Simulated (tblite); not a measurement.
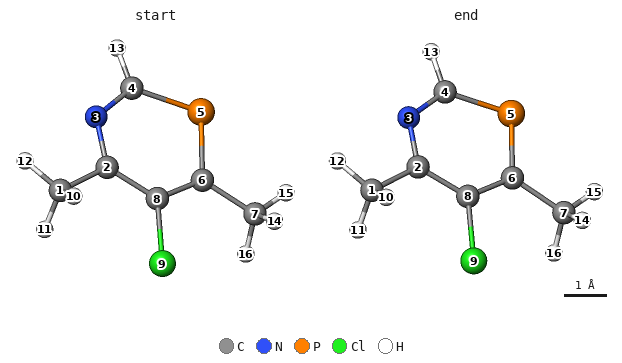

The structure of C6H7ClNP before (left) and after (right) a relaxation, at one scale.

Style: ball-and-stick. Shown at a tilt.

Level of theory: tblite 0.8.0, GFN2-xTB geometry optimisation, gas phase. 

What changed between the two?

Answer. The atom that moves furthest after the best rigid fit is H13 (0.11 Å). Largest moves by element: H 0.11 Å, C 0.11 Å, Cl 0.08 Å, P 0.05 Å, N 0.04 Å. Near-neighbour distances that change, for instance: P5–C6 1.858 → 1.753 Å, C4–P5 1.817 → 1.739 Å, N3–C4 1.356 → 1.310 Å, C2–N3 1.350 → 1.321 Å. Among the angles between lasting bonds that change: N3–C4–P5 124.6° → 128.7°, N3–C2–C8 126.4° → 122.9°, H10–C1–H12 106.4° → 109.5°. After 26 geometry steps the energy has fallen by 0.411 eV.
